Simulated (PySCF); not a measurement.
```xyz
5
charge 0, multiplicity 1
Al    0.5380   -1.2275   -0.7714
O     1.4512   -0.5671   -2.0385
H    -0.9839   -1.4994   -1.0847
H     1.2322   -1.5306    0.6206
H     2.3813   -0.3602   -1.9627
```

Work out the structure from the coordinates.

It has 5 atoms: 1 aluminium, 3 hydrogen and 1 oxygen (AlH₃O). This geometry has Cs symmetry. All atoms lie on one plane. Coordination: 1 Al trigonal planar; 1 O bent.

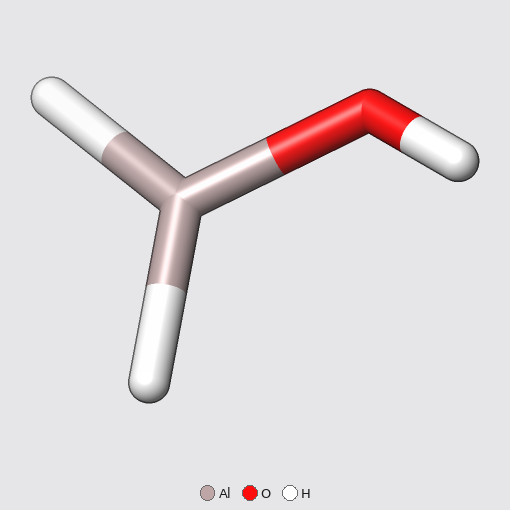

Simulated data, not a measurement (program: PySCF).

Time and hardware: a run of the PBE0-D4/def2-TZVP vibrational analysis behind this (5 atoms in its input) took 22 s of wall time on 4 threads of Arm Neoverse V2. The host was shared with other jobs, which can slow a run.
